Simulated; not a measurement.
# Amorphous 58HfO₂–42Al₂O₃ (mol %): distribution of bond angles

Amorphous 58HfO₂–42Al₂O₃ (mol %) at 5.99 g/cm³. The cell comes from a melt at 5000 K, run with the pair potential of Pedone and co-workers (2006) and cooled to 300 K at 50 K/ps; then Hf took the place of Zr. After that cell and atoms were relaxed with PBE, which took the density from 5.82 to 5.99 g/cm³.

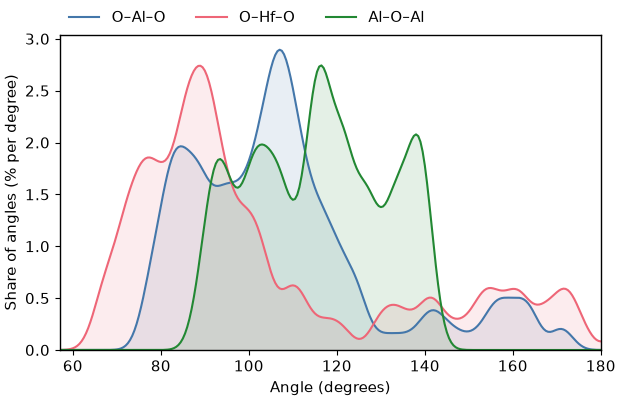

The O–Al–O angles average 107.5° with a standard deviation of 21.7°; 10 of the 20 Al atoms have four neighbours and 10 five, counted to 2.5 Å. The O–Hf–O angles average 103.6° with a standard deviation of 30.4°; 11 of the 14 Hf atoms have six neighbours and 3 seven, counted to 2.9 Å. The Al–O–Al angles average 115.7° with a standard deviation of 15.1°. The curves are smoothed by 2.5°.

Unless a measurement is named, the values are calculated.

Measured cost: 2.4 min on 4 threads of Arm Neoverse V2, shared host (cell relaxation, PBE, Hf7Al10O29, 92 atoms, k-mesh 1×1×1, cutoff 420 eV).
